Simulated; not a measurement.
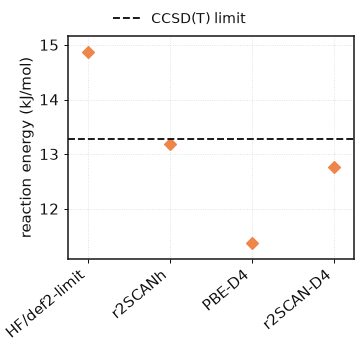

Electronic reaction energy of SnH₂BrF ([F][SnH2][Br]) + GaHOClF ([OH][Ga]([F])[Cl]) → SnH₃OF ([OH][SnH2][F]) + GaBrClF ([F][Ga]([Cl])[Br]) (SMILES in brackets) at several levels (functionals in def2-TZVPP unless a basis is named), isolated molecules at PBE0-D4 triple-zeta geometries, minima by their frequencies, no zero-point or thermal terms. The line is frozen-core CCSD(T) at the basis limit (MP2 extrapolated from triple and quadruple zeta, plus CCSD(T) less MP2 in a smaller set). No dispersion term is added to r2SCANh. Core potentials past Kr.

Question: What range do the values span, the line included?

Answer: From 11.4 kJ/mol (PBE-D4) to 14.9 kJ/mol (HF/def2-limit).

Question: Give the values.

Answer:
| level | kJ/mol | less CCSD(T) limit |
| --- | --- | --- |
| HF/def2-limit | 14.9 | 1.6 |
| r2SCANh | 13.2 | −0.1 |
| PBE-D4 | 11.4 | −1.9 |
| r2SCAN-D4 | 12.8 | −0.5 |
| CCSD(T) limit | 13.3 | 0.0 |

Caveats: no scalar relativity up to krypton; outer-core shells are correlated without core-valence functions, which makes the correlated values less sure; spin-orbit coupling is left out, and with Sn it can shift these values.
